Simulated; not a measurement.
**(BP)1(SiC)3 [001] superlattice, started as zinc blende: phonons and vibrational spectra**

Aim: the vibrations of (BP)1(SiC)3 [001] superlattice, started as zinc blende, their spectra, and whether the structure is stable.

Main program and level: unnamed code; DFT LDA, scalar-relativistic, plane waves, PAW.

The structure was built from a prototype and need not be the compound's stable phase.

### Step 1. The structure

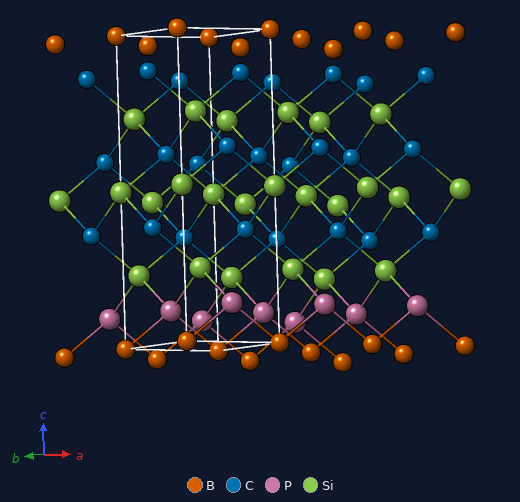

The starting structure, seen from a free direction (boron orange, carbon blue, phosphorus pink, silicon green). 3×2×1 cells are drawn. Bonds to atoms that aren't drawn are left out. Some periodic images of atoms are drawn too.

As a file:

```cif
data_structure
_symmetry_space_group_name_H-M 'P 1'
_symmetry_Int_Tables_number 1
_cell_length_a 3.1148
_cell_length_b 3.1148
_cell_length_c 8.8100
_cell_angle_alpha 90.000
_cell_angle_beta 90.000
_cell_angle_gamma 90.000
_cell_volume 85.47
loop_
_atom_site_label
_atom_site_type_symbol
_atom_site_fract_x
_atom_site_fract_y
_atom_site_fract_z
_atom_site_occupancy
B1 B 0.00000 0.00000 0.00000 1
C2 C 0.00000 0.50000 0.37500 1
C3 C 0.50000 0.00000 0.62500 1
C4 C 0.00000 0.50000 0.87500 1
P5 P 0.50000 0.00000 0.12500 1
Si6 Si 0.50000 0.50000 0.25000 1
Si7 Si 0.00000 0.00000 0.50000 1
Si8 Si 0.50000 0.50000 0.75000 1
```

### Step 2. Rough relaxation

The start is far from rest, so a relaxation with loose tolerances brings it close first.

Input file input.yaml:

```yaml
crystal:
  lattice:
    - [2.2025, 2.2025, 0.0]
    - [-2.2025, 2.2025, 0.0]
    - [0.0, 0.0, 8.81]
  atoms:
    - { symbol: B, position: [0.0, 0.0, 0.0] }
    - { symbol: C, position: [0.0, 0.5, 0.375] }
    - { symbol: C, position: [0.5, 0.0, 0.625] }
    - { symbol: C, position: [0.0, 0.5, 0.875] }
    - { symbol: P, position: [0.5, 0.0, 0.125] }
    - { symbol: Si, position: [0.5, 0.5, 0.25] }
    - { symbol: Si, position: [0.0, 0.0, 0.5] }
    - { symbol: Si, position: [0.5, 0.5, 0.75] }
kpoints:
  mp_grid: { grid: [6, 6, 2] }
hamiltonian:
  xc: lda
scf:
  occupations: { method: gaussian, width: 0.1 }
output:
  forces: true
  stress: true
  eigenvalues: true
relax:
  adjacent_minimum: "off"
  f_tol: 0.05
  max_steps: 80
  cell: { stress_tol: 0.5 }
```

Run with:

```sh
$ dft run input.yaml --threads 8 --pin off --max-ram 14336MiB --backend cpu --events-out ev --progress --plain --runs-dir out
```

Numbers of over 12 decimals in the logs are rounded to 6 here.

The program printed:

```text
The last accepted step is kept in <dir> (removed where the run ends without a failure and the disk answers)
Engine: dft, x86_64-unknown-linux-gnu
Pseudopotentials: kind: paw
Pseudopotential: B, paw, valence charge 3, recommended cutoff 420 eV (normal), B.paw
Pseudopotential: C, paw, valence charge 4, recommended cutoff 420 eV (normal), C.paw
[...]
- [2.193740, 2.193740, 0]
    - [-2.178141, 2.178141, 0]
    - [0, 0, 8.859447]
  atoms:
    - { symbol: B, position: [0, 0, -0.033390] }
    - { symbol: C, position: [0, 0.500000, 0.388665] }
    - { symbol: C, position: [0.5, 0, 0.630641] }
    - { symbol: C, position: [0, 0.500000, 0.874066] }
    - { symbol: P, position: [0.5, 0, 0.098838] }
    - { symbol: Si, position: [0.5, 0.5, 0.271713] }
    - { symbol: Si, position: [0, 0, 0.513915] }
    - { symbol: Si, position: [0.5, 0.5, 0.755552] }
[key lines of the parts left out:]
SCF converged after 4 iterations
Free energy (F): -3431.636908 eV
Fermi energy:    10.124468 eV
P = ⅓ Tr σ = -0.0350 GPa (-0.350 kbar)
```

Run time: 5.6 s. Hardware: 8 threads of Intel Xeon Platinum 8488C (Sapphire Rapids), shared host; peak memory 0.51 GiB.

Step by step:

| step | energy less that of the first step (eV) | largest force component (eV/Å) | pressure (GPa) | volume (Å³) |
| --- | --- | --- | --- | --- |
| 1 | 0.0000 | 9.8775 | 7.82 | 85.47 |
| 2 | -2.2635 | 1.9572 | -1.76 | 85.91 |
| 3 | -2.4592 | 0.4562 | -1.10 | 85.05 |
| 4 | -2.4777 | 0.1319 | -0.12 | 84.70 |
| 5 | -2.4787 | 0.0965 | -0.02 | 84.67 |
| 6 | -2.4791 | 0.0095 | -0.02 | 84.67 |
| 7* | -2.4776 | 0.0093 | -0.04 | 84.67 |

Relaxation steps marked * repeat the geometry before them on a plane-wave basis chosen anew for their cell, so energy and pressure can jump there.

The run keeps the 4 symmetry operations that it works with, so distortions that break them were not tested.

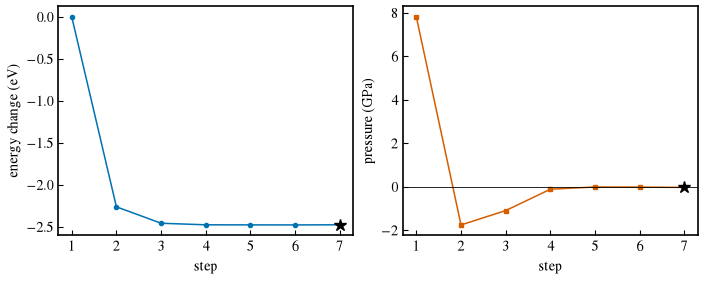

Energy and pressure along the relaxation. Stars mark steps on a basis chosen anew.

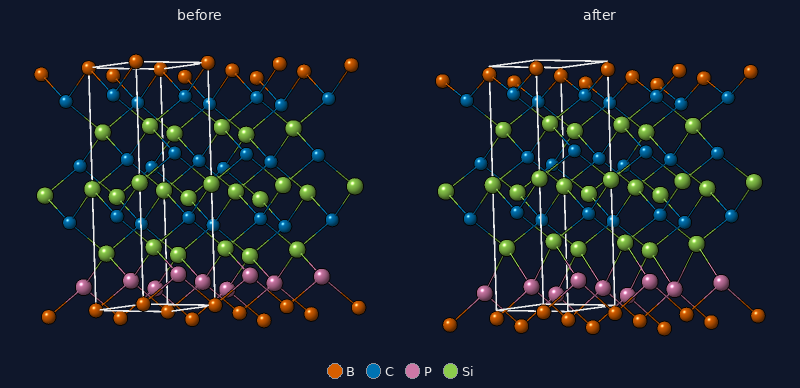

The structure before and after the relaxation, drawn at the same scale.

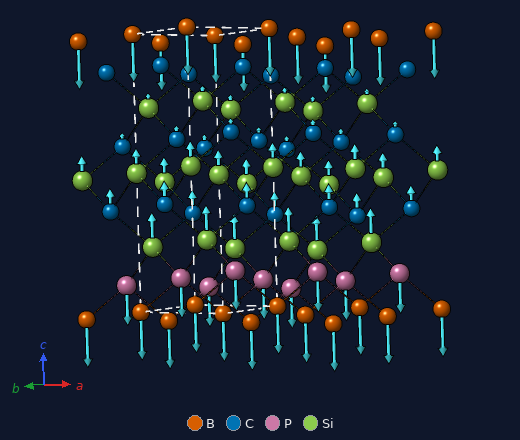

Displacements in the relaxation, exaggerated, measured against the changing cell; the longest in the cell stands for 0.30 Å. Bonds to atoms that aren't drawn are left out. 3×2×1 cells are drawn. Some periodic images of atoms are drawn too.

| conventional cell, symmetrised | before | after | change |
| --- | --- | --- | --- |
| a (Å) | 3.115 | 3.080 | -1.1 % |
| b (Å) | 3.115 | 3.102 | -0.4 % |
| c (Å) | 8.810 | 8.859 | +0.6 % |
| volume (Å³/atom) | 10.68 | 10.58 | -0.9 % |

The atoms that moved most (Å, as changes of fractional coordinates times the final cell):

| atom | dx | dy | dz | length |
| --- | --- | --- | --- | --- |
| B1 | 0.000 | 0.000 | -0.296 | 0.296 |
| P5 | 0.000 | 0.000 | -0.232 | 0.232 |
| Si6 | 0.000 | 0.000 | 0.192 | 0.192 |
| Si7 | 0.000 | 0.000 | 0.123 | 0.123 |
| C2 | 0.000 | 0.000 | 0.121 | 0.121 |
| C3 | 0.000 | 0.000 | 0.050 | 0.050 |
| Si8 | 0.000 | 0.000 | 0.049 | 0.049 |
| C4 | 0.000 | 0.000 | -0.008 | 0.008 |

This step gave:

```yaml
pressure: -0.03504 GPa
volume_per_atom: 10.58 Å³
gap_on_the_k_mesh: 0 eV
```

In this step the volume went from 10.68 to 10.58 Å³/atom.

### Step 3. Bringing the structure to rest

Harmonic phonons are second derivatives at a point where the forces vanish, and they are wanted at zero stress, so atoms and cell are relaxed first.

Input file input.yaml:

```yaml
crystal:
  lattice:
    - [2.193739624, 2.193739624, 0.0]
    - [-2.1781411411, 2.1781411411, 0.0]
    - [0.0, 0.0, 8.8594466763]
  atoms:
    - { symbol: B, position: [0.0, 0.0, -0.0333895209] }
    - { symbol: C, position: [0.0, 0.5, 0.3886648915] }
    - { symbol: C, position: [0.5, 0.0, 0.6306409551] }
    - { symbol: C, position: [0.0, 0.5, 0.8740655378] }
    - { symbol: P, position: [0.5, 0.0, 0.0988383116] }
    - { symbol: Si, position: [0.5, 0.5, 0.2717128709] }
    - { symbol: Si, position: [0.0, 0.0, 0.5139145251] }
    - { symbol: Si, position: [0.5, 0.5, 0.7555524289] }
kpoints:
  mp_grid: { grid: [12, 12, 4] }
hamiltonian:
  xc: lda
scf:
  occupations: { method: gaussian, width: 0.1 }
output:
  forces: true
  stress: true
  eigenvalues: true
  write_density: true
  write_potential: true
  elf: true
  volumetric_format: npy
relax:
  adjacent_minimum: "off"
  f_tol: 0.005
  max_steps: 80
  cell: { stress_tol: 0.05 }
```

The program printed:

```text
[...]
Crystal: 8 atoms, lattice volume = 84.666 Å³
Basis set: ecut = 420 eV, 1661 PW (Γ)
Bands: 24, of which v1, the nominal top of the filled ones, is band 16 counted from 1 (15 counted from 0)
Symmetry: 4 space group operations
[...]
k-points: 147 of 576 (time reversal used)
[...]
SCF iter   1: F=—  HF=-3431.694666 eV  |F-HF|=—  |Δ(HF+E_count)|=         —  Δρ=7.95e-3  dr2=1.25e-1  ethr=1.77e-3  ⟨swp⟩=7.1  Hψ=21466  notcnv=0
[...]
SCF iter   7: F=-3431.665492 eV  HF=-3431.665493 eV  |F-HF|=3.04e-9  |Δ(HF+E_count)|=   1.43e-8  Δρ=3.29e-6  dr2=9.27e-9  ethr=3.13e-10  ⟨swp⟩=15.0  Hψ=26634  notcnv=0
SCF 1 converged in 7 iterations: F = -3431.665492 eV  dr2 = 9.27e-9
[...]
relax step   1: F+E_penalty+E_count = -3431.66549250 eV  Δ(F+E_penalty+E_count) = +0.000e0 eV  max|allowed force component| = 1.514e-1 eV/Å  Δτ_max = 0.0000 Å  P = -0.083 GPa  Ω = 84.666 Å³  (7 SCF iters, dr2 threshold 1.00e-7 eV, accepted)
Crystal: 8 atoms, lattice volume = 84.647 Å³
[...]
SCF iter   3: F=-3431.665989 eV  HF=-3431.665989 eV  |F-HF|=2.66e-7  |Δ(HF+E_count)|=   3.22e-6  Δρ=3.08e-5  dr2=6.94e-7  ethr=2.50e-9  ⟨swp⟩=9.2  Hψ=27138  notcnv=0
SCF 2 converged in 3 iterations: F = -3431.665989 eV  dr2 = 6.94e-7
relax step   2: F+E_penalty+E_count = -3431.66598900 eV  Δ(F+E_penalty+E_count) = -4.965e-4 eV  max|allowed force component| = 4.251e-2 eV/Å  Δτ_max = 0.0032 Å  P = +0.002 GPa  Ω = 84.647 Å³  energy of the carried Pulay correction = +3.879e-5 eV  (3 SCF iters, dr2 threshold 8.00e-7 eV, accepted)
Crystal: 8 atoms, lattice volume = 84.642 Å³
[...]
SCF iter   4: F=-3431.666059 eV  HF=-3431.666059 eV  |F-HF|=5.52e-9  |Δ(HF+E_count)|=   4.03e-8  Δρ=3.18e-6  dr2=1.06e-8  ethr=3.53e-10  ⟨swp⟩=9.4  Hψ=22331  notcnv=0
SCF 3 converged in 4 iterations: F = -3431.666059 eV  dr2 = 1.06e-8
relax step   3: F+E_penalty+E_count = -3431.66605940 eV  Δ(F+E_penalty+E_count) = -7.040e-5 eV  max|allowed force component| = 1.110e-2 eV/Å  Δτ_max = 0.0008 Å  P = +0.020 GPa  Ω = 84.642 Å³  energy of the carried Pulay correction = +4.930e-5 eV  (4 SCF iters, dr2 threshold 1.13e-7 eV, accepted)
[...]
relax step   4: F+E_penalty+E_count = -3431.66605443 eV  Δ(F+E_penalty+E_count) = +4.966e-6 eV  max|allowed force component| = 5.238e-3 eV/Å  Δτ_max = 0.0003 Å  P = +0.006 GPa  Ω = 84.647 Å³  energy of the carried Pulay correction = +3.989e-5 eV  (4 SCF iters, dr2 threshold 7.70e-9 eV, accepted)
[...]
relax step   5: F+E_penalty+E_count = -3431.66604898 eV  Δ(F+E_penalty+E_count) = +5.456e-6 eV  max|allowed force component| = 1.158e-3 eV/Å  Δτ_max = 0.0002 Å  P = -0.003 GPa  Ω = 84.650 Å³  energy of the carried Pulay correction = +3.304e-5 eV  (4 SCF iters, dr2 threshold 1.71e-9 eV, accepted)
[...]
SCF iter   4: F=-3431.666031 eV  HF=-3431.666031 eV  |F-HF|=4.09e-12  |Δ(HF+E_count)|=  9.23e-11  Δρ=9.36e-8  dr2=7.58e-12  ethr=1.00e-12  ⟨swp⟩=9.0  Hψ=19198  notcnv=0
SCF 6 converged in 4 iterations: F = -3431.666031 eV  dr2 = 7.58e-12
relax step   6: F+E_penalty+E_count = -3431.66603110 eV  Δ(F+E_penalty+E_count) = +1.788e-5 eV  max|allowed force component| = 1.154e-3 eV/Å  Δτ_max = 0.0000 Å  P = -0.004 GPa  Ω = 84.650 Å³  stress off target by 4.23e-3 GPa  SCF on the basis re-selected at this cell (its energy is not comparable with the rows above)  (4 SCF iters)
[...]
SCF converged after 4 iterations
Free energy (F): -3431.666031 eV
[...]
Internal energy: -3431.665597 eV  (E = F + TS)
E sigma→0 (E₀):  -3431.665814 eV
Entropy (-TS):   -0.000434 eV (-0.054 meV/atom)
Fermi energy:    10.141944 eV
[...]
--- Forces (eV/Å), atoms counted from 1 ---
  atom   1  B      0.00000000    -0.00000000    -0.00065931
  atom   2  C     -0.00000000     0.00000000    -0.00046063
  atom   3  C     -0.00000000    -0.00000000     0.00095114
  atom   4  C     -0.00000000    -0.00000000     0.00115246
  atom   5  P     -0.00000000     0.00000000     0.00049909
  atom   6  Si     0.00000000     0.00000000    -0.00025916
  atom   7  Si     0.00000000    -0.00000000    -0.00075106
  atom   8  Si     0.00000000     0.00000000    -0.00048469
  max |Σ_I F_I| component: 1.22e-5 eV/Å
--- Stress (GPa, compression-positive) ---
       -0.003283       0.000755       0.000000
        0.000755      -0.003283      -0.000000
        0.000000      -0.000000      -0.004232
  P = ⅓ Tr σ = -0.0036 GPa (-0.036 kbar)
--- Band table (eV; the first three rows and the last of 147) ---
  k-point 0: bands = [... 12 lower, 7.7803, 9.6942, 9.9177, 10.0804, 10.6111, 12.0627, 12.9276, 13.0002, ... 4 higher]
  k-point 1: bands = [... 12 lower, 7.9948, 9.3972, 9.7767, 9.9299, 10.6849, 11.9296, 12.6897, 13.5002, ... 4 higher]
  k-point 2: bands = [... 12 lower, 8.2025, 8.9768, 9.6227, 9.7605, 10.7856, 11.7467, 12.7367, 13.5281, ... 4 higher]
  k-point 146: bands = [... 12 lower, 5.1174, 5.2880, 5.4561, 5.7913, 11.0890, 12.0666, 12.6169, 12.8275, ... 4 higher]
--- Relaxed structure (5 steps of the walk, 5 accepted, 1 SCFs on fresh bases) ---
[...]
cell:  # Å, volume = 84.6499 Å³
    - [2.192943, 2.192943, 0]
    - [-2.179336, 2.179336, 0]
    - [0, 0, 8.856148]
  atoms:
    - { symbol: B, position: [0, 0, -0.033317] }
    - { symbol: C, position: [0, 0.500000, 0.388713] }
    - { symbol: C, position: [0.500000, 0, 0.630624] }
    - { symbol: C, position: [0, 0.500000, 0.874211] }
    - { symbol: P, position: [0.500000, 0, 0.099148] }
    - { symbol: Si, position: [0.5, 0.500000, 0.271267] }
    - { symbol: Si, position: [0, 0, 0.513908] }
    - { symbol: Si, position: [0.5, 0.500000, 0.755445] }
```

It took 16 s on 8 threads; peak memory 0.67 GiB.

Little changed from the start: no atom moved by 0.005 Å and no cell edge by 0.1 %.

This step gave:

| Item | Value |
| --- | --- |
| pressure | -0.003599 GPa |

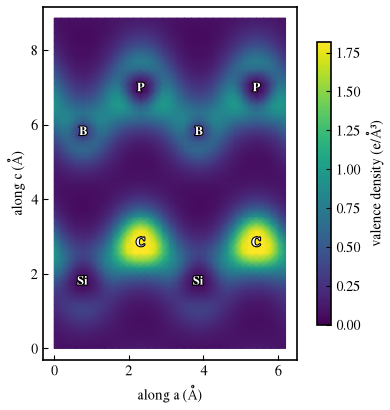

Valence density in the ac plane at fractional y = 0.000, with atoms of B and C and P and Si within 0.2 Å of it. It is the smooth field of the valence electrons, not physical close to the nuclei. The map starts off the cell's origin, so that atoms lie inside it.

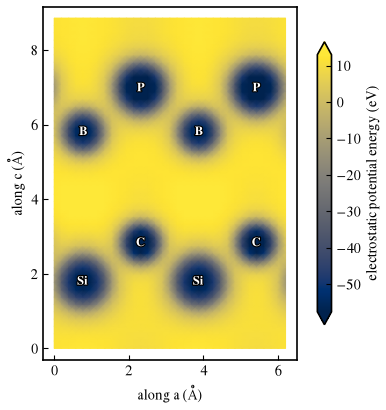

Electrostatic potential energy in the ac plane at fractional y = 0.000, with atoms of B and C and P and Si within 0.2 Å of it. With pseudopotentials it is smooth inside the atoms' cores, unlike the true potential. The map starts off the cell's origin, so that atoms lie inside it.

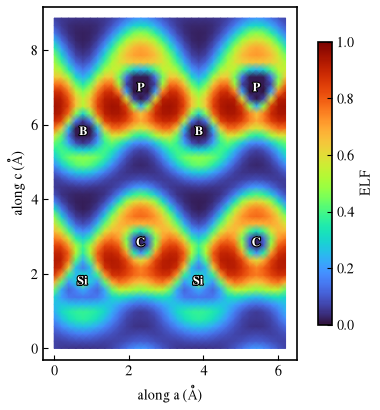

ELF in the ac plane at fractional y = 0.000, with atoms of B and C and P and Si within 0.2 Å of it. It is the smooth field of the valence electrons, not physical close to the nuclei. The map starts off the cell's origin, so that atoms lie inside it.

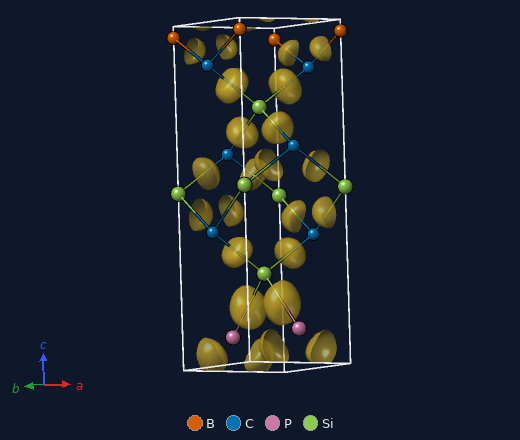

Surface of ELF = 0.85.

In this step the volume went from 10.58 to 10.58 Å³/atom.

### Step 4. Relaxing to small forces for the phonons

Phonons need a cell at rest on their own settings, so the relaxation is repeated with tight tolerances on forces and stress on the k mesh and occupations of the first response run.

Input file input.yaml:

```yaml
crystal:
  lattice:
    - [2.1929428836, 2.1929428836, 0.0]
    - [-2.1793356338, 2.1793356338, 0.0]
    - [0.0, 0.0, 8.8561481225]
  atoms:
    - { symbol: B, position: [0.0, 0.0, -0.0333169611] }
    - { symbol: C, position: [0.0, 0.5, 0.3887130468] }
    - { symbol: C, position: [0.5, 0.0, 0.6306242333] }
    - { symbol: C, position: [0.0, 0.5, 0.8742111387] }
    - { symbol: P, position: [0.5, 0.0, 0.099148261] }
    - { symbol: Si, position: [0.5, 0.5, 0.2712669299] }
    - { symbol: Si, position: [0.0, 0.0, 0.5139083966] }
    - { symbol: Si, position: [0.5, 0.5, 0.7554449547] }
kpoints:
  mp_grid: { grid: [12, 12, 4] }
hamiltonian:
  xc: lda
scf:
  occupations: { method: methfessel_paxton, width: 0.2 }
output:
  forces: true
  stress: true
  eigenvalues: true
relax:
  adjacent_minimum: "off"
  f_tol: 0.001
  max_steps: 60
  cell: { stress_tol: 0.01 }
```

The program printed:

```text
[...]
Crystal: 8 atoms, lattice volume = 84.650 Å³
Basis set: ecut = 420 eV, 1661 PW (Γ)
Bands: 24, of which v1, the nominal top of the filled ones, is band 16 counted from 1 (15 counted from 0)
Symmetry: 4 space group operations
[...]
k-points: 147 of 576 (time reversal used)
[...]
- [-2.179413, 2.179413, 0]
    - [0, 0.0, 8.855290]
  atoms:
    - { symbol: B, position: [0, 0, -0.033279] }
    - { symbol: C, position: [0, 0.5, 0.388694] }
    - { symbol: C, position: [0.5, 0, 0.630618] }
    - { symbol: C, position: [0, 0.5, 0.874205] }
    - { symbol: P, position: [0.5, 0, 0.099147] }
    - { symbol: Si, position: [0.500000, 0.500000, 0.271244] }
    - { symbol: Si, position: [0, 0, 0.513913] }
    - { symbol: Si, position: [0.500000, 0.500000, 0.755459] }
[key lines of the parts left out:]
SCF converged after 5 iterations
Free energy (F): -3431.665083 eV
Fermi energy:    10.118377 eV
P = ⅓ Tr σ = 0.0002 GPa (0.002 kbar)
```

Run time: 13 s. Hardware: 8 threads; peak memory 0.7 GiB.

Little changed from the start: no atom moved by 0.005 Å and no cell edge by 0.1 %.

Numbers from this step:

| Property | Result |
| --- | --- |
| pressure | 1.70e-4 GPa |

The largest force component left is 0.49 meV/Å and the pressure is 0.000 GPa, within the tolerances set. The cell now holds 10.58 Å³/atom.

[end of part 1 of 2]

[Logs are printed without paths, hosts, clocks, repeated set-up lines and the standing remarks that a program may print on its own settings, such as how far it seeks lower states.]

[Hosts, paths, dates, database ids (printed as entryN), source tags and the programs' standing remarks are cut or masked in the printed files.]
